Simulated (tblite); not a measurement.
**C$_{2}$H$_{12}$O$_{2}$Si$_{4}$: geometry relaxation (part 4 of 4)**

The same run, continued: C$_{2}$H$_{12}$O$_{2}$Si$_{4}$; GFN2-xTB geometry optimisation, gas phase (tblite 0.8.0). It belongs to a series of runs on one base structure; here: constitutional isomer.

Geometry of the input (Å):
```
C  -2.2588  1.8957  0.1751
C  -1.3444  0.9679  0.3155
Si -1.2092  -0.4635  -0.8397
Si -2.7823  -1.9231  -0.2406
O  0.3556  -1.1062  -0.7145
Si 1.3932  0.2132  -0.3776
O  2.8846  0.1036  -1.2537
Si 4.1232  -0.0654  -0.0600
H  -2.9993  1.8994  -0.6157
H  -2.3329  2.7399  0.8831
H  -0.6268  1.0214  1.1517
H  -1.4457  0.0716  -2.2006
H  -3.6233  -2.1904  -1.4000
H  -2.2089  -3.1624  0.2927
H  -3.6388  -1.2990  0.7972
H  1.6992  0.1326  1.0910
H  0.7551  1.5085  -0.5755
H  3.7995  -1.2739  0.7286
H  5.3958  -0.2151  -0.7488
H  4.0588  1.1557  0.7692
```

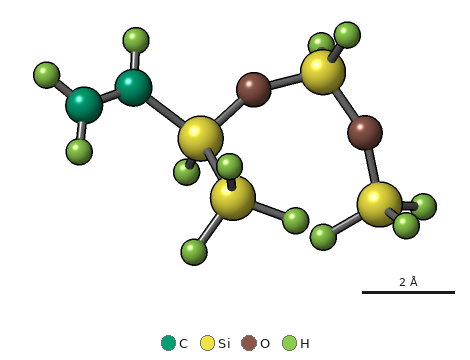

Figure 1. The geometry at step 215 of the log (ball-and-stick view, seen at a tilt).

**Trajectory as extended XYZ, continued**
```
20
Properties=species:S:1:pos:R:3:forces:R:3 step=191 energy=-697.38707
C    -3.5032    1.4621   -0.3705    0.0080   0.0010   0.0030
C    -2.2550    1.6813    0.0116    0.0030   0.0040  -0.0150
Si   -0.7932    0.6192   -0.5368    0.0090  -0.0060  -0.0070
Si   -1.1750   -1.6445   -0.3221    0.0010  -0.0050  -0.0070
O     0.4261    1.0846    0.4475    0.0040   0.0030   0.0110
Si    1.8738    0.9066    1.1296   -0.0040  -0.0020  -0.0020
O     2.6760   -0.3195    0.4446   -0.0070   0.0010  -0.0030
Si    3.1205   -1.3281   -0.7389    0.0030   0.0260  -0.0050
H    -3.7526    0.6409   -1.0245   -0.0080   0.0080   0.0040
H    -4.3305    2.0815   -0.0596   -0.0090   0.0010   0.0080
H    -2.0555    2.5167    0.6735   -0.0100   0.0000  -0.0030
H    -0.3798    1.0753   -1.8795    0.0070  -0.0100  -0.0010
H    -1.9428   -2.1596   -1.4660    0.0050   0.0020  -0.0010
H     0.0440   -2.4591   -0.2523   -0.0040  -0.0120  -0.0020
H    -1.9705   -1.9980    0.8638   -0.0020   0.0020   0.0040
H     1.6587    0.5141    2.5142    0.0150  -0.0010  -0.0060
H     2.6076    2.1370    0.8713   -0.0020  -0.0140   0.0060
H     2.8639   -2.6759   -0.2350    0.0030   0.0020   0.0120
H     2.3362   -1.0473   -1.9437   -0.0010   0.0000   0.0070
H     4.5461   -1.0766   -0.9496   -0.0130  -0.0030  -0.0020
20
Properties=species:S:1:pos:R:3:forces:R:3 step=197 energy=-697.38791
C    -3.4956    1.4665   -0.3673   -0.0030   0.0050   0.0150
C    -2.2427    1.6864   -0.0010   -0.0080  -0.0120   0.0020
Si   -0.7840    0.6126   -0.5397   -0.0110   0.0020   0.0130
Si   -1.1708   -1.6526   -0.3313   -0.0030  -0.0030   0.0090
O     0.4255    1.0807    0.4564   -0.0110  -0.0010   0.0080
Si    1.8733    0.9078    1.1393   -0.0200  -0.0050  -0.0040
O     2.6689   -0.3240    0.4587    0.0150  -0.0100  -0.0060
Si    3.1007   -1.3203   -0.7390    0.0040  -0.0010   0.0090
H    -3.7564    0.6411   -1.0108   -0.0040  -0.0030  -0.0080
H    -4.3179    2.0900   -0.0491    0.0050  -0.0040  -0.0080
H    -2.0412    2.5264    0.6550    0.0170  -0.0050  -0.0130
H    -0.3559    1.0579   -1.8805    0.0070   0.0030  -0.0120
H    -1.9392   -2.1708   -1.4741    0.0080   0.0170   0.0030
H     0.0445   -2.4731   -0.2607   -0.0040  -0.0030  -0.0030
H    -1.9666   -2.0054    0.8552   -0.0020   0.0050  -0.0010
H     1.6654    0.5185    2.5250    0.0030   0.0030   0.0070
H     2.6079    2.1348    0.8730    0.0070   0.0060   0.0040
H     2.8586   -2.6707   -0.2337    0.0010   0.0100  -0.0040
H     2.2985   -1.0310   -1.9293   -0.0050  -0.0080  -0.0030
H     4.5218   -1.0639   -0.9684    0.0030   0.0030  -0.0080
20
Properties=species:S:1:pos:R:3:forces:R:3 step=203 energy=-697.38841
C    -3.4963    1.4734   -0.3668   -0.0060  -0.0060  -0.0110
C    -2.2412    1.6879   -0.0059    0.0050  -0.0010  -0.0030
Si   -0.7854    0.6072   -0.5362    0.0100   0.0040  -0.0010
Si   -1.1684   -1.6577   -0.3334    0.0010   0.0050   0.0040
O     0.4118    1.0685    0.4784    0.0000  -0.0020  -0.0010
Si    1.8681    0.9042    1.1447    0.0100  -0.0030   0.0030
O     2.6671   -0.3236    0.4598    0.0010   0.0070   0.0050
Si    3.0975   -1.3173   -0.7402   -0.0050  -0.0050   0.0020
H    -3.7628    0.6482   -1.0087   -0.0040  -0.0060   0.0050
H    -4.3148    2.1019   -0.0499    0.0030   0.0050  -0.0020
H    -2.0295    2.5305    0.6431   -0.0020   0.0000   0.0020
H    -0.3424    1.0503   -1.8745   -0.0010   0.0040   0.0110
H    -1.9291   -2.1676   -1.4836   -0.0110   0.0030  -0.0050
H     0.0484   -2.4754   -0.2667    0.0050  -0.0100   0.0030
H    -1.9645   -2.0167    0.8501   -0.0090  -0.0010   0.0010
H     1.6783    0.5184    2.5341   -0.0050   0.0000   0.0010
H     2.5971    2.1337    0.8715   -0.0010   0.0020   0.0010
H     2.8650   -2.6691   -0.2342    0.0070   0.0080   0.0000
H     2.2811   -1.0348   -1.9224    0.0000  -0.0050  -0.0100
H     4.5149   -1.0513   -0.9817   -0.0020   0.0010  -0.0060
20
Properties=species:S:1:pos:R:3:forces:R:3 step=209 energy=-697.38880
C    -3.4936    1.4759   -0.3690    0.0050   0.0030   0.0080
C    -2.2365    1.6840   -0.0106   -0.0050  -0.0030   0.0000
Si   -0.7804    0.5998   -0.5325   -0.0050  -0.0030   0.0020
Si   -1.1696   -1.6646   -0.3345   -0.0020  -0.0060  -0.0040
O     0.4080    1.0602    0.4924    0.0080   0.0010   0.0020
Si    1.8697    0.9072    1.1496   -0.0060   0.0030   0.0060
O     2.6716   -0.3141    0.4571    0.0060  -0.0020  -0.0050
Si    3.0943   -1.3117   -0.7425    0.0050   0.0010  -0.0020
H    -3.7712    0.6471   -1.0010    0.0110  -0.0080  -0.0100
H    -4.3048    2.1155   -0.0554   -0.0060   0.0000   0.0010
H    -2.0207    2.5289    0.6343   -0.0010   0.0070  -0.0070
H    -0.3289    1.0466   -1.8663    0.0010   0.0010   0.0030
H    -1.9331   -2.1624   -1.4889   -0.0010   0.0010   0.0020
H     0.0400   -2.4949   -0.2666   -0.0100   0.0080   0.0000
H    -1.9734   -2.0224    0.8445   -0.0040   0.0000   0.0010
H     1.6853    0.5201    2.5394    0.0020  -0.0020   0.0010
H     2.5898    2.1414    0.8744    0.0000   0.0000   0.0010
H     2.8682   -2.6618   -0.2310    0.0070  -0.0050   0.0090
H     2.2705   -1.0425   -1.9230    0.0010   0.0060  -0.0010
H     4.5096   -1.0416   -0.9927   -0.0060  -0.0010  -0.0080
20
Properties=species:S:1:pos:R:3:forces:R:3 step=215 energy=-697.38906
C    -3.4913    1.4697   -0.3690    0.0070   0.0030   0.0000
C    -2.2334    1.6820   -0.0162   -0.0010   0.0090  -0.0030
Si   -0.7751    0.5981   -0.5325   -0.0020   0.0000   0.0090
Si   -1.1743   -1.6646   -0.3326   -0.0090   0.0030  -0.0040
O     0.4090    1.0588    0.4977   -0.0040  -0.0030  -0.0010
Si    1.8714    0.9093    1.1537    0.0020  -0.0030  -0.0050
O     2.6788   -0.3033    0.4516    0.0050  -0.0040   0.0010
Si    3.0912   -1.3099   -0.7442    0.0020   0.0080  -0.0010
H    -3.7678    0.6388   -0.9996    0.0040   0.0010   0.0110
H    -4.3024    2.1090   -0.0532    0.0010  -0.0110  -0.0140
H    -2.0164    2.5321    0.6213   -0.0060   0.0040   0.0060
H    -0.3160    1.0464   -1.8628   -0.0010  -0.0030  -0.0040
H    -1.9391   -2.1566   -1.4887   -0.0020  -0.0020   0.0030
H     0.0302   -2.5011   -0.2639   -0.0010   0.0020   0.0010
H    -1.9815   -2.0192    0.8455    0.0000   0.0030  -0.0050
H     1.6866    0.5165    2.5420    0.0070  -0.0030  -0.0050
H     2.5882    2.1463    0.8814   -0.0020   0.0000   0.0060
H     2.8665   -2.6566   -0.2221    0.0030   0.0030  -0.0020
H     2.2654   -1.0400   -1.9234   -0.0070  -0.0050   0.0060
H     4.5049   -1.0447   -1.0073    0.0030   0.0000   0.0000
20
Properties=species:S:1:pos:R:3:forces:R:3 step=221 energy=-697.38991
C    -3.4788    1.4599   -0.3760   -0.0100  -0.0200  -0.0170
C    -2.2227    1.6902   -0.0290   -0.0040   0.0090   0.0220
Si   -0.7645    0.5926   -0.5152   -0.0060   0.0270  -0.0180
Si   -1.1887   -1.6667   -0.3369    0.0100   0.0200   0.0130
O     0.4006    1.0370    0.5427    0.0040  -0.0070  -0.0070
Si    1.8782    0.9087    1.1692   -0.0050  -0.0020   0.0040
O     2.6991   -0.2740    0.4324    0.0030   0.0080   0.0080
Si    3.0814   -1.3020   -0.7552   -0.0160  -0.0070  -0.0080
H    -3.7477    0.6081   -0.9811    0.0040  -0.0110  -0.0030
H    -4.2980    2.0989   -0.0833    0.0060   0.0170   0.0040
H    -2.0115    2.5584    0.5860   -0.0010   0.0010  -0.0040
H    -0.2806    1.0421   -1.8376   -0.0010  -0.0090   0.0080
H    -1.9513   -2.1440   -1.4998    0.0010  -0.0080   0.0000
H     0.0117   -2.5082   -0.2610    0.0000  -0.0110  -0.0090
H    -2.0023   -2.0210    0.8358   -0.0140  -0.0030   0.0020
H     1.7171    0.5049    2.5568    0.0080  -0.0290   0.0030
H     2.5695    2.1627    0.9138    0.0090   0.0090  -0.0180
H     2.8741   -2.6422   -0.2070    0.0040   0.0160  -0.0060
H     2.2222   -1.0556   -1.9169    0.0050  -0.0040   0.0210
H     4.4870   -1.0393   -1.0602    0.0010   0.0050   0.0050
20
Properties=species:S:1:pos:R:3:forces:R:3 step=227 energy=-697.39087
C    -3.4694    1.4455   -0.3822   -0.0060   0.0140   0.0060
C    -2.2161    1.6935   -0.0371    0.0170  -0.0140  -0.0120
Si   -0.7550    0.5916   -0.5036    0.0040  -0.0100   0.0020
Si   -1.2061   -1.6627   -0.3356    0.0220  -0.0150  -0.0050
O     0.4001    1.0181    0.5720    0.0170   0.0020   0.0030
Si    1.8873    0.9096    1.1811   -0.0120   0.0040   0.0120
O     2.7295   -0.2374    0.4137    0.0040  -0.0010   0.0020
Si    3.0765   -1.2908   -0.7620    0.0130   0.0020   0.0050
H    -3.7320    0.5733   -0.9603    0.0000   0.0030  -0.0060
H    -4.2899    2.0927   -0.1113   -0.0090  -0.0080   0.0020
H    -2.0099    2.5793    0.5529   -0.0050   0.0140  -0.0020
H    -0.2492    1.0304   -1.8204   -0.0050   0.0100  -0.0010
H    -1.9680   -2.1279   -1.5053    0.0090   0.0010   0.0120
H    -0.0200   -2.5268   -0.2567   -0.0140   0.0100  -0.0080
H    -2.0321   -2.0112    0.8294   -0.0170  -0.0050   0.0090
H     1.7461    0.4730    2.5620    0.0060  -0.0050  -0.0160
H     2.5568    2.1778    0.9336   -0.0040   0.0010   0.0000
H     2.8863   -2.6200   -0.1848   -0.0050  -0.0110  -0.0010
H     2.1862   -1.0640   -1.9015   -0.0140  -0.0020  -0.0080
H     4.4738   -1.0332   -1.1064    0.0000   0.0070   0.0040
20
Properties=species:S:1:pos:R:3:forces:R:3 step=233 energy=-697.39119
C    -3.4643    1.4400   -0.3849    0.0060   0.0020   0.0030
C    -2.2111    1.6957   -0.0440   -0.0040   0.0020  -0.0040
Si   -0.7483    0.5906   -0.4988   -0.0020  -0.0050   0.0070
Si   -1.2080   -1.6628   -0.3334   -0.0080   0.0020   0.0050
O     0.4017    1.0121    0.5847   -0.0010   0.0010  -0.0010
Si    1.8915    0.9097    1.1879    0.0030  -0.0010  -0.0070
O     2.7386   -0.2259    0.4089    0.0020   0.0010  -0.0010
Si    3.0699   -1.2868   -0.7646   -0.0030   0.0000  -0.0010
H    -3.7229    0.5599   -0.9530   -0.0040   0.0000  -0.0020
H    -4.2887    2.0855   -0.1212    0.0040  -0.0020   0.0010
H    -2.0078    2.5909    0.5334   -0.0020   0.0000  -0.0010
H    -0.2371    1.0344   -1.8118    0.0000   0.0020  -0.0020
H    -1.9693   -2.1219   -1.5051    0.0030  -0.0010  -0.0010
H    -0.0283   -2.5336   -0.2566    0.0040  -0.0010   0.0020
H    -2.0433   -2.0106    0.8270    0.0030   0.0030  -0.0040
H     1.7617    0.4592    2.5645   -0.0030  -0.0010   0.0020
H     2.5513    2.1836    0.9437   -0.0020   0.0000   0.0050
H     2.8825   -2.6140   -0.1803    0.0030  -0.0030  -0.0030
H     2.1638   -1.0674   -1.8944    0.0000  -0.0010   0.0010
H     4.4629   -1.0280   -1.1244   -0.0010   0.0000   0.0010
```

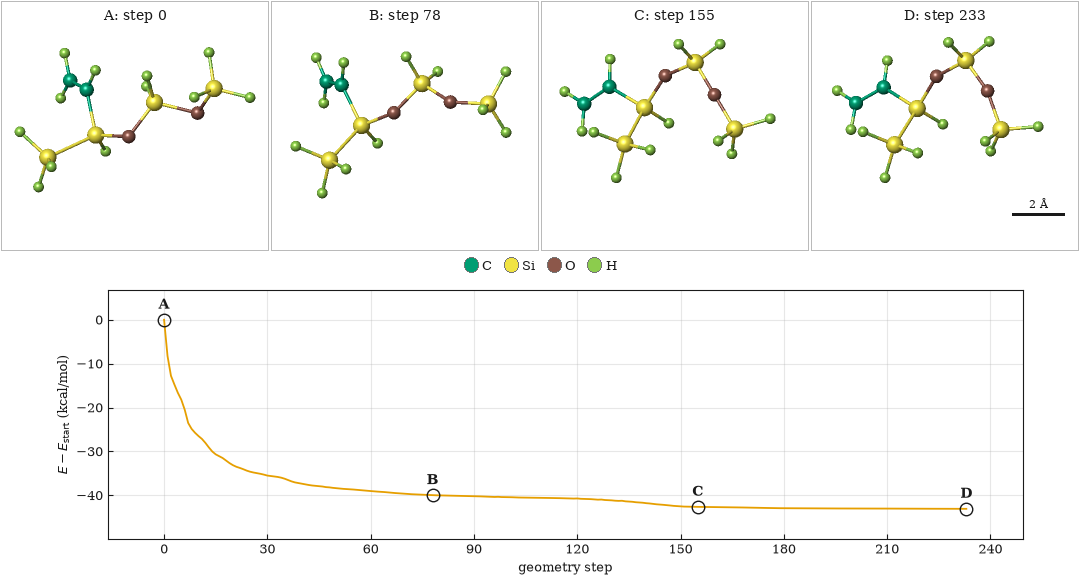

Figure 2. Frames of the relaxation (ball-and-stick view, seen at a tilt) above the curves, on which the letters mark them (steps are counted from 0).

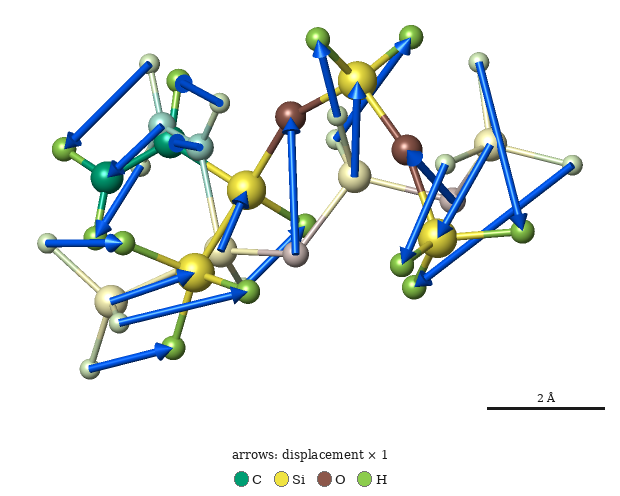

Figure 3. Start (faint) and end (solid) with the displacements as blue arrows, at true length (ball-and-stick view, seen at a tilt). The two geometries are laid on each other by the best rigid fit. H19 moves most after the best rigid fit: 3.63 Å. Largest moves by element: H 3.63 Å, O 2.48 Å, Si 1.84 Å, C 1.37 Å. Distances before and after: O7–Si8 1.728 → 1.616 Å, O5–Si6 1.712 → 1.611 Å, Si3–Si4 2.228 → 2.306 Å, Si3–O5 1.696 → 1.635 Å. Among the angles that change: Si6–O7–Si8 105.9° → 156.7°, Si3–O5–Si6 106.4° → 151.9°, H16–Si6–H17 105.6° → 118.1°. Over 233 geometry steps the energy falls by 43.1 kcal/mol. Largest force component: 3 eV/Å at the start, 0.008 eV/Å at the end. (Atoms are counted from 1 in the order of the input.)

**Summary**

```tsv
quantity	value
outcome	converged
total energy	−697.3912 eV
wall time	2.4 s
peak memory	0.18 GiB
```

Hardware used: one thread of Arm Neoverse V2. The host was shared with other jobs.
